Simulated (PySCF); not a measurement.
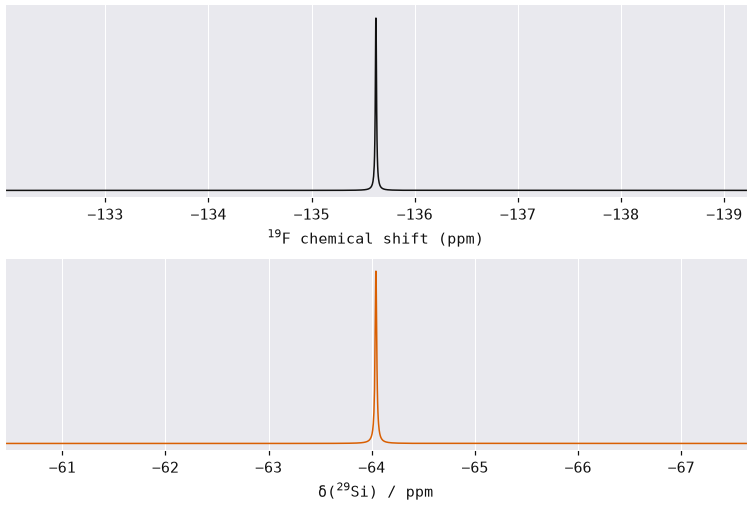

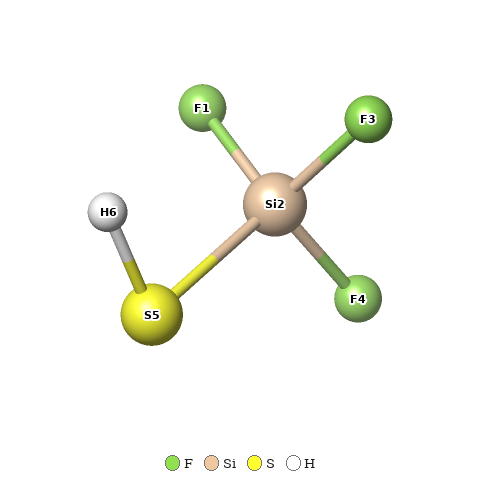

Spectrum and numbered structure of SiHSF₃ (F3Si(SH)), SMILES F[Si](F)(F)S. GIAO shifts, WP04/pcSseg-1 (IEF-PCM chloroform) with PySCF, at a PBE0-D3(BJ)/def2-SVP geometry (no frequency check), against CFCl₃ for ¹⁹F and TMS for ²⁹Si computed at the same level (¹⁹F: this reference is a hard case for the method, so all values can be off together by tens of ppm, and differences between signals are safer). fully decoupled, line heights follow the number of nuclei, widths are arbitrary (no quadrupolar broadening); values of one conformer, averaged over methyl-type rotors and exact or near symmetry.

Q: Where does the ¹⁹F line lie?

A: At −135.6 ppm (F1, F3 and F4).

Q: Where does the ²⁹Si line lie?

A: At −64.0 ppm (Si2).

Time and hardware: the WP04/pcSseg-1 NMR shielding run behind this (6 atoms in its input) needed 3.5 s on one thread of Intel Xeon 6975P-C, with a peak memory of 0.49 GiB. The host was shared with other jobs, which can slow a run.
